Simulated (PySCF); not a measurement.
```xyz
17

Si    2.5324    0.3063   -0.8687
O     1.8001    0.7685    0.4984
Si    0.5934    1.0093    1.5509
O    -0.7617    0.2646    1.0623
C    -0.9180   -0.9467    0.3834
C    -1.7436   -0.7292   -0.8757
S    -3.4361   -0.1849   -0.4679
H     1.5613    0.3328   -1.9656
H     3.6120    1.2664   -1.0647
H     3.0025   -1.0605   -0.6399
H     0.1879    2.4022    1.5252
H     1.1010    0.4632    2.8033
H     0.0576   -1.3598    0.0984
H    -1.4241   -1.6576    1.0478
H    -1.8474   -1.6563   -1.4366
H    -1.2812    0.0328   -1.5040
H    -3.0430    0.7608    0.3800
```

Geometry: GFN2-xTB.

Level of theory: PBE0/def2-SVPD, SCF density, gas phase (PySCF).

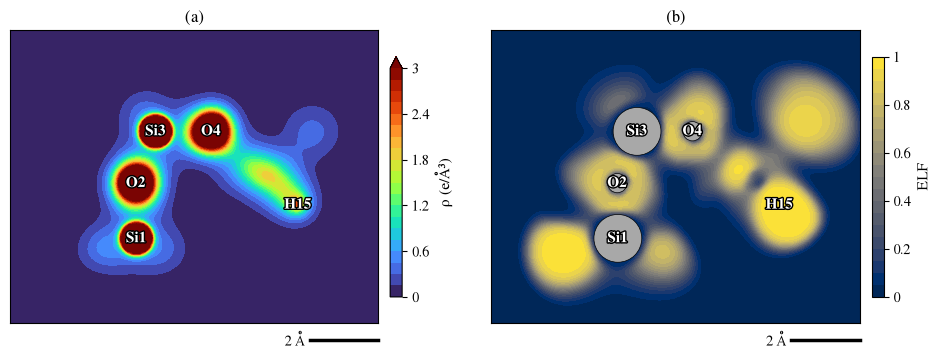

C$_{2}$H$_{10}$O$_{2}$SSi$_{2}$ (SMILES [SiH3]O[SiH2]OCCS). (a) electron density; (b) ELF on the plane of atoms O2, Si3 and O4. Grey discs cover the atomic cores in the ELF map.

Q: What does the map show?

A: Atoms in the plane: Si, O and H.
Si–O (1.62 Å): ρ at the midpoint is about 1.1 e/Å³; the ELF peaks at about 0.85 between the atoms, as expected for a polar covalent bond.
The ELF also peaks beside O2, S7 and O4, away from the bonds: lone-pair regions.

Timing: the TDDFT PBE0/def2-SVPD run behind this (17 atoms in its input) took 1.9 min of wall time on one thread of Arm Neoverse N1, with a peak memory of 0.96 GiB. The host was shared with other jobs.
